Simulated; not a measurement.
# Mg2ZnSe2S: one candidate of a structure search, part 2 of 3

The task: take a trial cell of Mg2ZnSe2S to zero force and stress.

DFT PBE, scalar-relativistic, plane waves, PAW.

## (3) Coarse relaxation

Contents of input.yaml:

```yaml
crystal:
  lattice:
    - [2.02667614, 1.17010202, 9.57414187]
    - [-2.02667614, 1.17010202, 9.57414187]
    - [0.0, -2.34020403, 9.57414187]
  atoms:
    - { symbol: Mg, position: [0.74669999, 0.74669999, 0.74669999] }
    - { symbol: Mg, position: [0.25330001, 0.25330001, 0.25330001] }
    - { symbol: Zn, position: [0.5, 0.5, 0.5] }
    - { symbol: Se, position: [0.43599999, 0.43599999, 0.43599999] }
    - { symbol: Se, position: [0.56400001, 0.56400001, 0.56400001] }
    - { symbol: S, position: [0.0, 0.0, 0.0] }
basis:
  ecutwfc: 420
kpoints:
  mp_grid: { grid: [6, 6, 6] }
hamiltonian:
  xc: pbe
scf:
  occupations: { method: gaussian, width: 0.1 }
  lower_state_search: "off"
output:
  forces: true
  stress: true
  eigenvalues: true
relax:
  adjacent_minimum: "off"
  f_tol: 0.04
  max_steps: 70
  cell: { stress_tol: 0.4 }
```

Started as:

```sh
$ dft run input.yaml --threads 1 --pin off --max-ram 2560MiB --backend cpu --events-out ev --progress --plain --runs-dir out
```

Log:

```text
Warning: RAYON_NUM_THREADS=1 ignored (pool sized by the plan → 1); use --threads N
basis.fft_grid_basis auto: the FFT boxes are laid along the combinations [[1, 0, -1], [0, 1, -1], [0, 0, 1]] of the cell's own vectors, 4.053, 4.053 and 9.856 Å long. The dense box has 30×30×72 points. Along the cell's own vectors, as sized, it would have 72×72×72, 5.76 times as many. Of the 12 symmetry operations that the crystal satisfies within crystal.symmetry.tolerance (time reversal apart; of a slab, those that keep its plane) the dense box along the cell's own vectors carries 12, and the one as laid loses 8 of those. basis.fft_grid_basis: typed keeps the cell's own vectors: state it where this run's energies or levels are differenced outside the engine with another run's, or held beside a run that keeps those vectors.
Engine: dft, x86_64-unknown-linux-gnu
Pseudopotentials: kind: paw
Pseudopotential: Mg, paw, valence charge 10, recommended cutoff 420 eV (normal), Mg.paw
Pseudopotential: Zn, paw, valence charge 12, recommended cutoff 420 eV (normal), Zn.paw
Pseudopotential: Se, paw, valence charge 16, recommended cutoff 420 eV (normal), Se.paw
Pseudopotential: S, paw, valence charge 6, recommended cutoff 420 eV (normal), S.paw
Functional definition: PBE
  parameter kappa = 0.804
  parameter beta = 0.06672455060314922
  exchange = pbe_x(kappa = kappa, mu = beta*pi^2/3)
  correlation = pbe_c(beta = beta)
Crystal: 6 atoms, lattice volume = 136.226 Å³
Basis set: ecut = 420 eV, 2653 PW (Γ), FFT grids on a1−a3, a2−a3, a3, exchange–correlation on 60×60×144 points (8 copies of the dense FFT grid, shifted against one another)
Bands: 42, of which v1, the nominal top of the filled ones, is band 35 counted from 1 (34 counted from 0)
Symmetry: 12 space group operations
Space group: R-3m (ITA 166), of the structure as read, at distance tolerance 5.1e-5 Å
k-points: 32 of 216
Non-local potential: Mg, projectors of the file, l = 0: 3, l = 1: 2, l = 2: 1
Non-local potential: Zn, projectors of the file, l = 0: 2, l = 1: 2, l = 2: 3, l = 3: 1
Non-local potential: Se, projectors of the file, l = 0: 2, l = 1: 2, l = 2: 3, l = 3: 1
Non-local potential: S, projectors of the file, l = 0: 2, l = 1: 2, l = 2: 2
PAW form: soft (Blöchl's): semilocal exchange-correlation on the pseudo side does not see the compensation charge
PAW one-centre angular grid: Mg, 110 points (default); XC on 64 Gauss nodes
PAW one-centre angular grid: Zn, 590 points (default); XC on 64 Gauss nodes
PAW one-centre angular grid: Se, 590 points (default); XC on 64 Gauss nodes
PAW one-centre angular grid: S, 110 points (default); XC on 64 Gauss nodes
Initial density: superposition of atomic densities (neutral atoms: chi_scale 0, normalization atom), corrected by the library's trained network
Initial wavefunctions: pseudopotential atomic-orbital guess
Functional: x = pbe(κ = 0.804, μ = 0.2195149727645171), c = pbe(β = 0.06672455060314922)
SCF iter   1: F=—  HF=-19004.729815 eV  |F-HF|=—  |Δ(HF+E_count)|=         —  Δρ=4.99e-3  dr2=2.35e-1  ethr=1.77e-3  ⟨swp⟩=7.1  Hψ=6244  notcnv=0
preconditioner: auto → LDOS  [metal: Δε(μ)=0.004 eV  Ē_g=10.750 eV  σ=0.100 eV  W_gap=0.02  n_scr=36 (ndim 8)  ℏωp=18.6 eV  f_vac=0.028  D(μ)=1.39/eV (n_scr^D=4)  β→1.0]
SCF iter   2: F=—  HF=-19004.791272 eV  |F-HF|=—  |Δ(HF+E_count)|=   6.15e-2  Δρ=1.09e-2  dr2=1.38e0  ethr=3.36e-4  ⟨swp⟩=2.9  Hψ=2118  notcnv=0  defer=54  recentre
SCF iter   3: F=—  HF=-19004.704899 eV  |F-HF|=—  |Δ(HF+E_count)|=   8.64e-2  Δρ=2.35e-3  dr2=5.00e-2  ethr=3.36e-4  ⟨swp⟩=2.5  Hψ=1856  notcnv=0  defer=34
SCF iter   4: F=—  HF=-19004.699784 eV  |F-HF|=—  |Δ(HF+E_count)|=   5.12e-3  Δρ=7.12e-4  dr2=1.22e-3  ethr=7.14e-5  ⟨swp⟩=1.4  Hψ=1532  notcnv=0  defer=31
SCF iter   5: F=—  HF=-19004.699614 eV  |F-HF|=—  |Δ(HF+E_count)|=   1.70e-4  Δρ=3.92e-4  dr2=1.27e-3  ethr=1.74e-6  ⟨swp⟩=2.0  Hψ=1770  notcnv=0  defer=31
SCF iter   6: F=—  HF=-19004.699556 eV  |F-HF|=—  |Δ(HF+E_count)|=   5.71e-5  Δρ=2.79e-4  dr2=5.46e-4  ethr=1.74e-6  ⟨swp⟩=1.0  Hψ=1285  notcnv=0  defer=31
SCF iter   7: F=—  HF=-19004.699520 eV  |F-HF|=—  |Δ(HF+E_count)|=   3.62e-5  Δρ=9.53e-5  dr2=7.12e-5  ethr=7.79e-7  ⟨swp⟩=1.1  Hψ=1288  notcnv=0  defer=31
SCF iter   8: F=—  HF=-19004.699455 eV  |F-HF|=—  |Δ(HF+E_count)|=   6.57e-5  Δρ=3.30e-5  dr2=9.43e-6  ethr=1.02e-7  ⟨swp⟩=2.0  Hψ=1467  notcnv=0  defer=51
SCF iter   9: F=—  HF=-19004.699454 eV  |F-HF|=—  |Δ(HF+E_count)|=   7.32e-7  Δρ=8.76e-6  dr2=6.50e-7  ethr=1.35e-8  ⟨swp⟩=1.5  Hψ=1301  notcnv=0  defer=51
SCF iter  10: F=-19004.699454 eV  HF=-19004.699454 eV  |F-HF|=2.19e-8  |Δ(HF+E_count)|=   3.26e-8  Δρ=1.87e-6  dr2=2.34e-8  ethr=1.43e-10  ⟨swp⟩=9.4  Hψ=6425  notcnv=0
SCF 1 converged in 10 iterations: F = -19004.699454 eV  dr2 = 2.34e-8
relax step   1: F+E_penalty+E_count = -19004.69945372 eV  Δ(F+E_penalty+E_count) = +0.000e0 eV  max|allowed force component| = 1.222e1 eV/Å  Δτ_max = 0.0000 Å  P = +23.290 GPa  Ω = 136.226 Å³  (10 SCF iters, dr2 threshold 1.00e-7 eV, accepted)
Crystal: 6 atoms, lattice volume = 143.489 Å³
Basis set: ecut = 420 eV, 2787 PW (Γ), FFT grids on a1−a3, a2−a3, a3, exchange–correlation on 60×60×144 points (8 copies of the dense FFT grid, shifted against one another)
Initial density: handed on by an earlier stage of this run
Initial wavefunctions: those handed on with the density
iter 1 solved again at ethr=4.45e-4 eV; its pass at ethr=3.10e-3 eV (dr2=3.11e-1 eV) is discarded
SCF iter   1: F=—  HF=-19009.368472 eV  |F-HF|=—  |Δ(HF+E_count)|=         —  Δρ=2.03e-2  dr2=3.22e-1  ethr=4.45e-4  ⟨swp⟩=1.0  Hψ=6964  notcnv=0
preconditioner: auto → LDOS  [metal: Δε(μ)=0.083 eV  Ē_g=10.185 eV  σ=0.100 eV  W_gap=0.39  n_scr=36 (ndim 8)  ℏωp=18.1 eV  f_vac=0.061  D(μ)=1.73/eV (n_scr^D=4)  β→1.0]
SCF iter   2: F=—  HF=-19009.391801 eV  |F-HF|=—  |Δ(HF+E_count)|=   2.33e-2  Δρ=1.27e-2  dr2=2.38e-1  ethr=4.45e-4  ⟨swp⟩=3.2  Hψ=2818  notcnv=0
SCF iter   3: F=—  HF=-19009.355928 eV  |F-HF|=—  |Δ(HF+E_count)|=   3.59e-2  Δρ=8.47e-3  dr2=9.99e-2  ethr=3.41e-4  ⟨swp⟩=3.0  Hψ=2301  notcnv=0  defer=54
SCF iter   4: F=—  HF=-19009.324809 eV  |F-HF|=—  |Δ(HF+E_count)|=   3.11e-2  Δρ=2.33e-3  dr2=1.13e-2  ethr=1.43e-4  ⟨swp⟩=2.0  Hψ=2078  notcnv=0  defer=57
SCF iter   5: F=—  HF=-19009.322192 eV  |F-HF|=—  |Δ(HF+E_count)|=   2.62e-3  Δρ=8.42e-4  dr2=6.05e-4  ethr=1.62e-5  ⟨swp⟩=2.0  Hψ=1674  notcnv=0  defer=57
SCF iter   6: F=—  HF=-19009.321958 eV  |F-HF|=—  |Δ(HF+E_count)|=   2.33e-4  Δρ=1.05e-4  dr2=1.02e-5  ethr=8.64e-7  ⟨swp⟩=2.0  Hψ=1736  notcnv=0  defer=57
SCF iter   7: F=—  HF=-19009.321913 eV  |F-HF|=—  |Δ(HF+E_count)|=   4.58e-5  Δρ=2.88e-5  dr2=1.01e-6  ethr=1.45e-8  ⟨swp⟩=2.0  Hψ=2369  notcnv=0  defer=57
SCF iter   8: F=-19009.321913 eV  HF=-19009.321913 eV  |F-HF|=1.37e-7  |Δ(HF+E_count)|=   5.44e-7  Δρ=9.36e-6  dr2=1.26e-7  ethr=8.57e-10  ⟨swp⟩=10.6  Hψ=6450  notcnv=0
SCF 2 converged in 8 iterations: F = -19009.321913 eV  dr2 = 1.26e-7
relax step   2: F+E_penalty+E_count = -19009.32191328 eV  Δ(F+E_penalty+E_count) = -4.622e0 eV  max|allowed force component| = 2.961e0 eV/Å  Δτ_max = 0.1996 Å  P = +7.157 GPa  Ω = 143.489 Å³  energy of the carried Pulay correction = -1.628e-3 eV  (8 SCF iters, dr2 threshold 6.00e-7 eV, accepted)
Crystal: 6 atoms, lattice volume = 146.389 Å³
Basis set: ecut = 420 eV, 2811 PW (Γ), FFT grids on a1−a3, a2−a3, a3, exchange–correlation on 60×60×144 points (8 copies of the dense FFT grid, shifted against one another)
iter 1 solved again at ethr=3.65e-4 eV; its pass at ethr=3.10e-3 eV (dr2=2.56e-1 eV) is discarded
SCF iter   1: F=—  HF=-19010.715510 eV  |F-HF|=—  |Δ(HF+E_count)|=         —  Δρ=1.43e-2  dr2=2.55e-1  ethr=3.65e-4  ⟨swp⟩=1.0  Hψ=7085  notcnv=0
preconditioner: auto → Resta (q_TF=auto, 2.413 Å⁻¹)  ε∞=4.2  [insulator: Δε(μ)=0.561 eV  Ē_g=10.010 eV  σ=0.100 eV  W_gap=1.00  n_scr=36 (ndim 8)  ℏωp=17.9 eV  f_vac=0.072  D(μ)=0.00/eV (n_scr^D=0)  ε∞_Penn≈4.2]
SCF iter   2: F=—  HF=-19010.682304 eV  |F-HF|=—  |Δ(HF+E_count)|=   3.32e-2  Δρ=7.52e-3  dr2=4.77e-2  ethr=3.64e-4  ⟨swp⟩=2.3  Hψ=1615  notcnv=0
SCF iter   3: F=—  HF=-19010.683361 eV  |F-HF|=—  |Δ(HF+E_count)|=   1.06e-3  Δρ=1.47e-3  dr2=3.43e-3  ethr=6.81e-5  ⟨swp⟩=2.0  Hψ=2495  notcnv=0  defer=38
SCF iter   4: F=—  HF=-19010.684375 eV  |F-HF|=—  |Δ(HF+E_count)|=   1.01e-3  Δρ=4.19e-4  dr2=4.05e-4  ethr=4.90e-6  ⟨swp⟩=2.0  Hψ=2099  notcnv=0  defer=38
SCF iter   5: F=—  HF=-19010.684589 eV  |F-HF|=—  |Δ(HF+E_count)|=   2.14e-4  Δρ=4.00e-4  dr2=1.83e-4  ethr=5.79e-7  ⟨swp⟩=2.2  Hψ=2405  notcnv=0  defer=38
SCF iter   6: F=—  HF=-19010.684549 eV  |F-HF|=—  |Δ(HF+E_count)|=   4.02e-5  Δρ=1.23e-4  dr2=2.74e-5  ethr=2.61e-7  ⟨swp⟩=2.0  Hψ=1720  notcnv=0  defer=38
SCF iter   7: F=—  HF=-19010.684555 eV  |F-HF|=—  |Δ(HF+E_count)|=   6.47e-6  Δρ=3.54e-5  dr2=3.34e-6  ethr=3.91e-8  ⟨swp⟩=2.0  Hψ=1828  notcnv=0  defer=38
SCF iter   8: F=-19010.684558 eV  HF=-19010.684558 eV  |F-HF|=7.43e-8  |Δ(HF+E_count)|=   2.31e-6  Δρ=1.67e-5  dr2=4.41e-7  ethr=8.57e-10  ⟨swp⟩=10.9  Hψ=7232  notcnv=0
SCF 3 converged in 8 iterations: F = -19010.684558 eV  dr2 = 4.41e-7
relax step   3: F+E_penalty+E_count = -19010.68455783 eV  Δ(F+E_penalty+E_count) = -1.363e0 eV  max|allowed force component| = 2.566e0 eV/Å  Δτ_max = 0.1984 Å  P = +3.279 GPa  Ω = 146.389 Å³  energy of the carried Pulay correction = -2.255e-3 eV  (8 SCF iters, dr2 threshold 6.00e-7 eV, accepted)
[... 13 lines left out ...]
relax step   4: F+E_penalty+E_count = -19011.65900489 eV  Δ(F+E_penalty+E_count) = -9.744e-1 eV  max|allowed force component| = 1.778e0 eV/Å  Δτ_max = 0.1998 Å  P = +0.827 GPa  Ω = 147.391 Å³  energy of the carried Pulay correction = -2.468e-3 eV  (8 SCF iters, dr2 threshold 6.00e-7 eV, accepted)
[... 13 lines left out ...]
relax step   5: F+E_penalty+E_count = -19012.22452660 eV  Δ(F+E_penalty+E_count) = -5.655e-1 eV  max|allowed force component| = 7.454e-1 eV/Å  Δτ_max = 0.1924 Å  P = -0.502 GPa  Ω = 146.225 Å³  energy of the carried Pulay correction = -2.220e-3 eV  (8 SCF iters, dr2 threshold 6.00e-7 eV, accepted)
[... 12 lines left out ...]
relax step   6: F+E_penalty+E_count = -19012.33724308 eV  Δ(F+E_penalty+E_count) = -1.127e-1 eV  max|allowed force component| = 4.432e-1 eV/Å  Δτ_max = 0.1712 Å  P = -0.533 GPa  Ω = 141.261 Å³  energy of the carried Pulay correction = -1.138e-3 eV  (7 SCF iters, dr2 threshold 6.00e-7 eV, accepted)
[... 12 lines left out ...]
relax step   7: F+E_penalty+E_count = -19012.36781707 eV  Δ(F+E_penalty+E_count) = -3.057e-2 eV  max|allowed force component| = 5.986e-2 eV/Å  Δτ_max = 0.0585 Å  P = +0.033 GPa  Ω = 140.534 Å³  energy of the carried Pulay correction = -9.759e-4 eV  (7 SCF iters, dr2 threshold 6.00e-7 eV, accepted)
[... 10 lines left out ...]
relax step   8: F+E_penalty+E_count = -19012.36858711 eV  Δ(F+E_penalty+E_count) = -7.700e-4 eV  max|allowed force component| = 2.424e-2 eV/Å  Δτ_max = 0.0043 Å  P = -0.058 GPa  Ω = 140.929 Å³  energy of the carried Pulay correction = -1.064e-3 eV  (6 SCF iters, dr2 threshold 2.24e-7 eV, accepted)
Basis set: ecut = 420 eV, 2777 PW (Γ), FFT grids on a1−a3, a2−a3, a3, exchange–correlation on 54×54×144 points (8 copies of the dense FFT grid, shifted against one another)
Initial wavefunctions: pseudopotential atomic-orbital guess (no wavefunctions were taken with the density)
iter 1 solved again at ethr=1.27e-7 eV; its pass at ethr=3.10e-3 eV (dr2=8.86e-5 eV) is discarded
SCF iter   1: F=—  HF=-19012.361587 eV  |F-HF|=—  |Δ(HF+E_count)|=         —  Δρ=6.38e-4  dr2=1.71e-5  ethr=1.27e-7  ⟨swp⟩=3.0  Hψ=8615  notcnv=0
preconditioner: auto → Resta (q_TF=auto, 2.428 Å⁻¹)  ε∞=4.3  [insulator: Δε(μ)=1.301 eV  Ē_g=10.065 eV  σ=0.100 eV  W_gap=1.00  n_scr=36 (ndim 8)  ℏωp=18.2 eV  f_vac=0.078  D(μ)=0.00/eV (n_scr^D=0)  ε∞_Penn≈4.3]
SCF iter   2: F=—  HF=-19012.367326 eV  |F-HF|=—  |Δ(HF+E_count)|=   5.74e-3  Δρ=3.23e-4  dr2=4.32e-6  ethr=2.44e-8  ⟨swp⟩=2.0  Hψ=1844  notcnv=0
SCF iter   3: F=—  HF=-19012.369044 eV  |F-HF|=—  |Δ(HF+E_count)|=   1.72e-3  Δρ=9.93e-5  dr2=4.49e-7  ethr=6.17e-9  ⟨swp⟩=2.0  Hψ=1825  notcnv=0
SCF iter   4: F=—  HF=-19012.369218 eV  |F-HF|=—  |Δ(HF+E_count)|=   1.74e-4  Δρ=1.12e-5  dr2=8.18e-8  ethr=6.42e-10  ⟨swp⟩=2.0  Hψ=1879  notcnv=0
SCF iter   5: F=—  HF=-19012.369219 eV  |F-HF|=—  |Δ(HF+E_count)|=   1.93e-7  Δρ=4.24e-6  dr2=2.24e-8  ethr=1.17e-10  ⟨swp⟩=2.0  Hψ=1850  notcnv=0
SCF iter   6: F=—  HF=-19012.369219 eV  |F-HF|=—  |Δ(HF+E_count)|=   9.24e-8  Δρ=1.25e-6  dr2=5.56e-9  ethr=3.20e-11  ⟨swp⟩=2.0  Hψ=1702  notcnv=0
SCF iter   7: F=-19012.369219 eV  HF=-19012.369219 eV  |F-HF|=1.82e-10  |Δ(HF+E_count)|=   8.57e-9  Δρ=5.11e-7  dr2=1.44e-9  ethr=5.49e-12  ⟨swp⟩=4.5  Hψ=4821  notcnv=0
SCF 9 converged in 7 iterations: F = -19012.369219 eV  dr2 = 1.44e-9
relax step   9: F+E_penalty+E_count = -19012.36921864 eV  Δ(F+E_penalty+E_count) = -6.315e-4 eV  max|allowed force component| = 2.415e-2 eV/Å  Δτ_max = 0.0000 Å  P = -0.074 GPa  Ω = 140.929 Å³  stress off target by 1.70e-1 GPa  SCF on the basis re-selected at this cell (its energy is not comparable with the rows above)  (7 SCF iters)
basis re-selected at this cell: Δ(F+E_penalty+E_count) = -6.315e-4 eV, ΔP = -0.016 GPa vs the last step (what re-selecting the basis moved, of the pressure what is left beyond the Pulay correction that the steps carried, after the strain that the cell walked since its last selection, with what the two solves' SCF thresholds leave and, on support functions, any second-order correction that the steps lacked; it is no measure of the basis error at this ecutwfc). The dense FFT grid was sized anew with the basis: this SCF ran on 27×27×72 points, the steps before it on 30×30×72, so part of this shift can come from that change (see relax.cell in the input reference). This SCF's stress stands 1.70e-1 GPa from its target on what of the cell is left free (relax.cell.stress_tol is 4.00e-1 GPa) and its largest allowed force component is 2.42e-2 eV/Å (relax.f_tol is 4.00e-2 eV/Å): within both
SCF converged after 7 iterations
Free energy (F): -19012.369219 eV
Harris-Foulkes:  -19012.369219 eV  (|F-HF|=1.82e-10)
Internal energy: -19012.369219 eV  (E = F + TS)
E sigma→0 (E₀):  -19012.369219 eV
Fermi energy:    6.147415 eV
--- Per-component energies (eV) ---
  E_band       = -1529.107660
  E_kinetic    = 628.274236
  E_local      = -10807.241530  (includes V_loc(G=0)·N_el)
  E_nonlocal   = -361.792695
  E_hartree    = 4720.425285
  E_xc         = -501.924917
  E_vxc        = -411.984258  (∫ρ·V_xc dr)
  E_paw        = -6833.837348  (= ΣΔE_a)
  E_vpaw       = -17.214153  (= ΣTr[D̂ρ^β])
  E_aug_tail   = -0.001531  (compensation charges beyond the density's cutoff)
  E_ewald      = -5856.270718
  E_smearing   = -0.000000  (= −TS)
  E_closure    = 0.000000  (closes the sum)
  Σ components = -19012.369219   (vs F -19012.369219, Δ=0.00e0)
--- Forces (eV/Å), atoms counted from 1 ---
  atom   1  Mg     0.00000000    -0.00000000    -0.02415437
  atom   2  Mg    -0.00000000     0.00000000     0.02415437
  atom   3  Zn    -0.00000000     0.00000000    -0.00000000
  atom   4  Se    -0.00000000     0.00000000     0.01048340
  atom   5  Se     0.00000000    -0.00000000    -0.01048340
  atom   6  S     -0.00000000     0.00000000     0.00000000
  max |Σ_I F_I| component: 5.20e-18 eV/Å
--- Stress (GPa, compression-positive) ---
       -0.025891       0.000000      -0.000000
        0.000000      -0.025891      -0.000000
       -0.000000      -0.000000      -0.170399
  P = ⅓ Tr σ = -0.0741 GPa (-0.741 kbar)
--- Band table (eV; the first three rows and the last of 32) ---
  k-point 0: bands = ["-69.7806", "-69.7805", "-40.9531", "-40.9526", "-40.9109", "-40.9109", "-40.9109", "-40.9109", "-40.8027", "-40.8027", "-40.8027", "-40.8027", "-36.5376", "-36.5356", "-36.5322", "-36.5322", "-36.5318", "-36.5318", "-7.2428", "-6.7468", "-6.1680", "-1.6462", "-1.4521", "-1.4521", "-1.4127", "-1.4127", "0.8518", "1.3391", "4.3769", "4.3769", "4.6332", "5.2348", "5.2348", "5.3864", "5.3864", "6.7933", "9.3138", "10.1648", "10.4043", "11.6640", "11.6640", "12.3926"]
  k-point 1: bands = ["-69.7806", "-69.7805", "-40.9531", "-40.9526", "-40.9110", "-40.9110", "-40.9109", "-40.9109", "-40.8026", "-40.8026", "-40.8026", "-40.8026", "-36.5374", "-36.5356", "-36.5326", "-36.5323", "-36.5323", "-36.5319", "-7.0991", "-6.6407", "-6.0828", "-1.6355", "-1.4672", "-1.4555", "-1.4160", "-1.3994", "0.9812", "1.5469", "3.4706", "4.0999", "4.1224", "4.1276", "4.9690", "5.0310", "5.3564", "7.6065", "9.5647", "10.5324", "10.7901", "11.3609", "11.4881", "11.8115"]
  k-point 2: bands = ["-69.7806", "-69.7805", "-40.9530", "-40.9525", "-40.9110", "-40.9110", "-40.9110", "-40.9110", "-40.8026", "-40.8026", "-40.8024", "-40.8024", "-36.5370", "-36.5359", "-36.5334", "-36.5331", "-36.5326", "-36.5320", "-6.7723", "-6.4141", "-5.9073", "-1.6120", "-1.5025", "-1.4621", "-1.4228", "-1.3725", "1.1523", "1.7870", "2.5801", "2.7427", "3.2080", "3.7299", "4.5776", "4.6106", "5.1760", "7.7527", "8.6700", "9.5812", "10.7660", "10.9084", "11.1197", "11.9860"]
  k-point 31: bands = ["-69.7806", "-69.7805", "-40.9531", "-40.9526", "-40.9109", "-40.9109", "-40.9109", "-40.9109", "-40.8027", "-40.8027", "-40.8027", "-40.8027", "-36.5376", "-36.5356", "-36.5322", "-36.5322", "-36.5318", "-36.5318", "-7.0630", "-7.0378", "-6.0324", "-1.7194", "-1.4522", "-1.4522", "-1.4127", "-1.4127", "0.4513", "2.5118", "3.3891", "4.3931", "4.3931", "5.1171", "5.1171", "5.4953", "5.4953", "8.1814", "8.5647", "9.8005", "10.3177", "11.4569", "11.4569", "12.5893"]
--- Relaxed structure (8 steps of the walk, 8 accepted, 1 SCFs on fresh bases) ---
  F+E_penalty+E_count = -19012.36921864 eV   max|allowed force component| = 2.415e-2 eV/Å   (the final SCF, on the basis selected at the relaxed cell)
  cell:  # Å, volume = 140.9288 Å³
    - [1.9939005828829215, 1.1511790400461637, 10.232982278541748]
    - [-1.9939005828829215, 1.1511790400461637, 10.232982278541748]
    - [-2.561548421327094e-34, -2.302358074748256, 10.23298227914294]
  atoms:
    - { symbol: Mg, position: [0.7151198732555719, 0.7151198732555719, 0.7151198732555719] }
    - { symbol: Mg, position: [0.2848801267444281, 0.2848801267444281, 0.28488012674442814] }
    - { symbol: Zn, position: [0.5, 0.5, 0.5] }
    - { symbol: Se, position: [0.4264394994696917, 0.4264394994696917, 0.4264394994696916] }
    - { symbol: Se, position: [0.5735605005303084, 0.5735605005303084, 0.5735605005303085] }
    - { symbol: S, position: [-6.744235000402012e-19, -6.744235000402013e-19, -6.744235006181991e-19] }
```

Wall time 3.4 min (1 thread of Intel Xeon at 2.50GHz (Skylake/Cascade Lake), shared host); peak memory 0.53 GiB.

The steps of the relaxation:

| step | energy from step 1 (eV/cell) | largest force component (eV/Å) | pressure (GPa) | volume (Å³) |
| --- | --- | --- | --- | --- |
| 1 | 0.0000 | 12.2195 | 23.29 | 136.23 |
| 2 | -4.6225 | 2.9606 | 7.16 | 143.49 |
| 3 | -5.9851 | 2.5663 | 3.28 | 146.39 |
| 4 | -6.9596 | 1.7781 | 0.83 | 147.39 |
| 5 | -7.5251 | 0.7454 | -0.50 | 146.23 |
| 6 | -7.6378 | 0.4432 | -0.53 | 141.26 |
| 7 | -7.6684 | 0.0599 | 0.03 | 140.53 |
| 8 | -7.6691 | 0.0242 | -0.06 | 140.93 |
| 9 | -7.6698 | 0.0242 | -0.07 | 140.93 |

Step 1 is the start. Step 9 repeats the geometry before it on a plane-wave basis chosen anew for that cell, so its energy need not be comparable with the rows above.

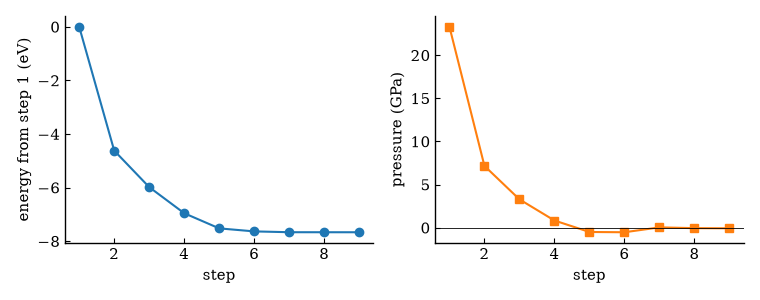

Energy and pressure along the relaxation.

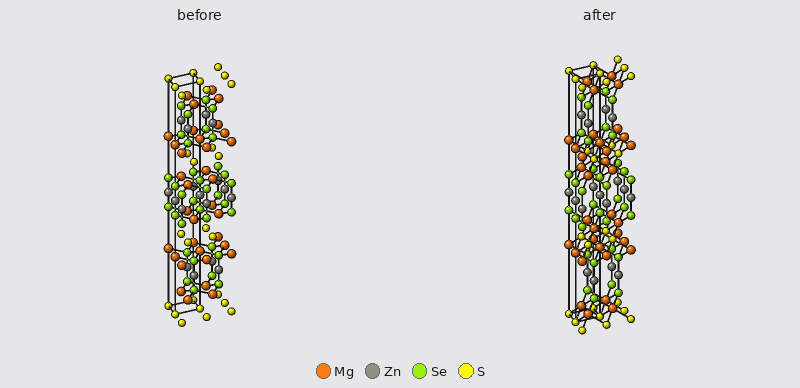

Before and after, at one scale.

Lengths and angles in the start's conventional setting:

|  | before | after | change |
| --- | --- | --- | --- |
| a (Å) | 4.053 | 3.988 | -1.6 % |
| b (Å) | 4.053 | 3.988 | -1.6 % |
| c (Å) | 28.722 | 30.699 | +6.9 % |
| volume (Å³/atom) | 22.70 | 23.49 | +3.5 % |
| shortest distance (Å) | 1.838 | 2.258 | +22.8 % |
| space group (0.01 Å) | R-3m | R-3m | same |

The run keeps the 12 symmetry operations of the start, so it could not have lowered the symmetry.

[end of part 2 of 3]
